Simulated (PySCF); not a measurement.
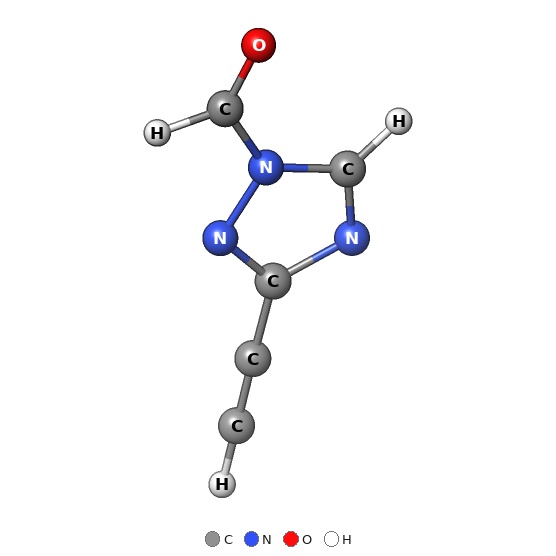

Charge +1, doublet. The geometry was computed by an optimisation with GFN2-xTB. No frequency run is at hand to confirm it as a minimum. Method: UKS B3LYP, pcH-1 on C H N O, non-relativistic (PySCF 2.14.0).

> What is the ⟨S²⟩ of the determinant?

0.762.

> What is the isotropic g value?

2.01483.

The run warned: orbitally degenerate or nearly so: second-order g, spin-orbit hyperfine and D do not apply.

Time and hardware: the PySCF run behind this (12 atoms in its input) took 67 s of wall time on one thread of Arm Neoverse V2, with a peak memory of 0.92 GiB. The host was shared with other jobs.
